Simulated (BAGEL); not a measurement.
**HF/def2-SVP (density fitting with qzvpp-jkfit) run of CH3FO2S (SMILES O=[SH](=O)CF)**

What is the vertical ionisation energy of CH3FO2S at HF/def2-SVP (density fitting with qzvpp-jkfit)? 

The calculation is run with BAGEL 1.2.2.

9 further runs of the same task are left out: 9 that didn't finish. Runs told in other sessions of the task aren't counted.

### Step 1. The molecule

CH3FO2S has 8 atoms, charge 0, and is taken as a singlet. As SMILES, `O=[SH](=O)CF`. Geometry: relaxed at GFN2-xTB. This is one conformer, not always the lowest.

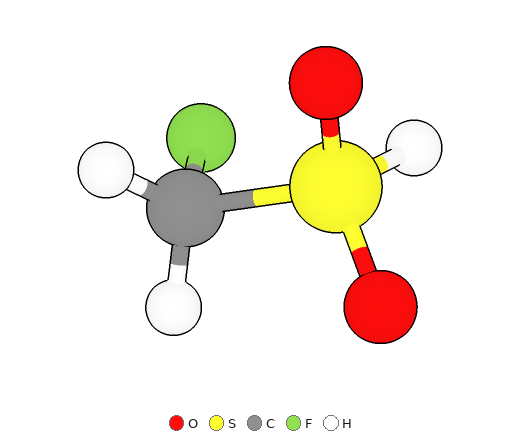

The structure, seen from a chosen angle (oxygen red, sulfur yellow, carbon grey, fluorine green, hydrogen white).

### Step 2. The energy at HF/def2-SVP (density fitting with qzvpp-jkfit)

hf.json

```json
{ "bagel": [

{
  "title": "molecule",
  "basis": "svp",
  "df_basis": "qzvpp-jkfit",
  "angstrom": true,
  "geometry": [
    { "atom": "O", "xyz": [      -0.191440,      -0.779250,       1.778960 ] },
    { "atom": "S", "xyz": [       0.383340,       0.104860,       0.818060 ] },
    { "atom": "O", "xyz": [       1.803460,       0.241710,       0.746000 ] },
    { "atom": "C", "xyz": [      -0.291390,      -0.249290,      -0.858810 ] },
    { "atom": "F", "xyz": [      -1.349730,       0.588670,      -0.970610 ] },
    { "atom": "H", "xyz": [      -0.164370,       1.369290,       1.029430 ] },
    { "atom": "H", "xyz": [      -0.639710,      -1.280130,      -0.926400 ] },
    { "atom": "H", "xyz": [       0.449840,       0.004140,      -1.616630 ] }
  ]
},

{
  "title": "hf"
},

{
  "title": "print",
  "file": "orbitals.molden",
  "orbitals": true
}

]}
```

Command:

```console
$ BAGEL_NUM_THREADS=1 BAGEL hf.json > hf.out
```

The log of the run:

```text
* using 1 threads per process

  ===============================================================
  ===============================================================

  *** Geometry ***

  { "atom" : "O", "xyz" : [     -0.361769,     -1.472569,      3.361747 ] },
  { "atom" : "S", "xyz" : [      0.724408,      0.198157,      1.545909 ] },
  { "atom" : "O", "xyz" : [      3.408045,      0.456766,      1.409736 ] },
  { "atom" : "C", "xyz" : [     -0.550647,     -0.471090,     -1.622916 ] },
  { "atom" : "F", "xyz" : [     -2.550620,      1.112425,     -1.834187 ] },
  { "atom" : "H", "xyz" : [     -0.310614,      2.587583,      1.945341 ] },
  { "atom" : "H", "xyz" : [     -1.208877,     -2.419095,     -1.750642 ] },
  { "atom" : "H", "xyz" : [      0.850074,      0.007823,     -3.054988 ] },

  Number of auxiliary basis functions:      488

  Since a DF basis is specified, we compute 2- and 3-index integrals:
    o Being stored without compression. Storage requirement is 0.031 GB

  Number of basis functions:       89
  Number of electrons      :       50

    * METHOD: MOLECULE                             0.23

  *** RHF ***

  === Nuclear Repulsion ===
   265.0770870964

      * DIIS with orbital gradients will be used.

  === RHF iteration (svp) ===
      0       -685.45990217          0.02371466           0.09
      1       -685.63010787          0.01827971           0.09
      2       -685.81325215          0.00144901           0.10
      3       -685.81489332          0.00046418           0.09
      4       -685.81504363          0.00009516           0.09
      5       -685.81505250          0.00003695           0.09
      6       -685.81505366          0.00001327           0.10
      7       -685.81505391          0.00000497           0.10
      8       -685.81505393          0.00000262           0.10
      9       -685.81505394          0.00000066           0.10
     10       -685.81505394          0.00000028           0.09
     11       -685.81505394          0.00000010           0.09
     12       -685.81505394          0.00000004           0.09
     13       -685.81505394          0.00000002           0.09
     14       -685.81505394          0.00000001           0.09
    * SCF iteration converged.

    * Permanent dipole moment:
           (    0.530855,    -0.333666,     1.251112) a.u.

    * METHOD: HF                                   1.60

    * METHOD: PRINT                                0.01

  ===============================================================
```

Wall time 2 s (1 thread of Arm Neoverse V2, shared host); peak memory 0.12 GiB.

### Step 3. The doublet cation

input.json

```json
{ "bagel": [

{
  "title": "molecule",
  "basis": "svp",
  "df_basis": "qzvpp-jkfit",
  "angstrom": true,
  "geometry": [
    { "atom": "O", "xyz": [      -0.191440,      -0.779250,       1.778960 ] },
    { "atom": "S", "xyz": [       0.383340,       0.104860,       0.818060 ] },
    { "atom": "O", "xyz": [       1.803460,       0.241710,       0.746000 ] },
    { "atom": "C", "xyz": [      -0.291390,      -0.249290,      -0.858810 ] },
    { "atom": "F", "xyz": [      -1.349730,       0.588670,      -0.970610 ] },
    { "atom": "H", "xyz": [      -0.164370,       1.369290,       1.029430 ] },
    { "atom": "H", "xyz": [      -0.639710,      -1.280130,      -0.926400 ] },
    { "atom": "H", "xyz": [       0.449840,       0.004140,      -1.616630 ] }
  ]
},

{ "title": "rohf", "charge": 1, "nopen": 1 },

{ "title": "print", "file": "orbitals.molden", "orbitals": true }

]}
```

Command:

```console
$ BAGEL_NUM_THREADS=1 BAGEL input.json > input.out
```

The log of the run:

```text
* using 1 threads per process

  ===============================================================
  ===============================================================

  *** Geometry ***

  { "atom" : "O", "xyz" : [     -0.361769,     -1.472569,      3.361747 ] },
  { "atom" : "S", "xyz" : [      0.724408,      0.198157,      1.545909 ] },
  { "atom" : "O", "xyz" : [      3.408045,      0.456766,      1.409736 ] },
  { "atom" : "C", "xyz" : [     -0.550647,     -0.471090,     -1.622916 ] },
  { "atom" : "F", "xyz" : [     -2.550620,      1.112425,     -1.834187 ] },
  { "atom" : "H", "xyz" : [     -0.310614,      2.587583,      1.945341 ] },
  { "atom" : "H", "xyz" : [     -1.208877,     -2.419095,     -1.750642 ] },
  { "atom" : "H", "xyz" : [      0.850074,      0.007823,     -3.054988 ] },

  Number of auxiliary basis functions:      488

  Since a DF basis is specified, we compute 2- and 3-index integrals:
    o Being stored without compression. Storage requirement is 0.031 GB

  Number of basis functions:       89
  Number of electrons      :       50

    * METHOD: MOLECULE                             0.23

  *** Open-shell HF ***

  === Nuclear Repulsion ===
   265.0770870964

      * DIIS with orbital gradients will be used.

  === ROHF iteration (svp) ===
      0       -684.98845075          0.05078879           0.18
      1       -685.13889585          0.04176386           0.18
      2       -685.22623442          0.03284921           0.17
      3       -685.37903660          0.00174570           0.18
      4       -685.37994174          0.00093065           0.18
      5       -685.38054589          0.00057263           0.18
      6       -685.38085298          0.00034954           0.17
      7       -685.38102847          0.00028682           0.17
      8       -685.38112339          0.00018860           0.18
      9       -685.38118820          0.00024972           0.17
     10       -685.38119117          0.00024068           0.18
     11       -685.38116061          0.00021737           0.18
     12       -685.38113586          0.00017139           0.17
     13       -685.38110770          0.00007946           0.18
     14       -685.38112163          0.00006570           0.18
     15       -685.38112713          0.00005043           0.18
     16       -685.38114339          0.00003582           0.17
     17       -685.38115044          0.00002436           0.18
     18       -685.38115299          0.00001677           0.18
     19       -685.38115422          0.00001095           0.17
     20       -685.38115317          0.00000653           0.18
     21       -685.38115280          0.00000709           0.17
     22       -685.38115274          0.00000574           0.18
     23       -685.38115245          0.00000644           0.17
     24       -685.38115228          0.00000500           0.18
     25       -685.38115235          0.00000395           0.16
     26       -685.38115237          0.00000327           0.17
[... 45 lines of this table left out ...]
     72       -685.38115258          0.00000001           0.18
     73       -685.38115258          0.00000001           0.17
     74       -685.38115258          0.00000001           0.18
     75       -685.38115258          0.00000001           0.18
     76       -685.38115258          0.00000001           0.17
     77       -685.38115258          0.00000001           0.18
     78       -685.38115258          0.00000001           0.17
     79       -685.38115258          0.00000001           0.18
     80       -685.38115258          0.00000001           0.18
     81       -685.38115258          0.00000001           0.18
     82       -685.38115258          0.00000001           0.18
     83       -685.38115258          0.00000001           0.18
     84       -685.38115258          0.00000001           0.17
    * SCF iteration converged.

    * S^2 (ROHF) is 0.7500

    * Permanent dipole moment:
           (    0.220480,    -0.351082,     0.959675) a.u.

    * METHOD: ROHF                                15.20

    * METHOD: PRINT                                0.01

  ===============================================================
```

Wall time 16 s (1 thread of Arm Neoverse V2, shared host); peak memory 0.12 GiB.

### Step 4. Results

Level: HF/def2-SVP (density fitting with qzvpp-jkfit).

| quantity | value |
| --- | --- |
| singlet CH3FO2S: total energy | -685.81505 Eh |
| singlet CH3FO2S: dipole moment | 3.56 D |
| singlet CH3FO2S: HOMO energy | -12.63 eV |
| singlet CH3FO2S: LUMO energy | 3.61 eV |
| singlet CH3FO2S: HOMO–LUMO gap | 16.24 eV |
| doublet cation: total energy | -685.38115 Eh |
| doublet cation: ⟨S²⟩ | 0.750 |
| vertical ionisation energy (to the doublet cation) | 11.807 eV |

Removing an electron at fixed nuclei costs 11.81 eV (1139 kJ/mol). The negative HOMO energy of the first species, 12.63 eV, lies 0.82 eV above that difference.
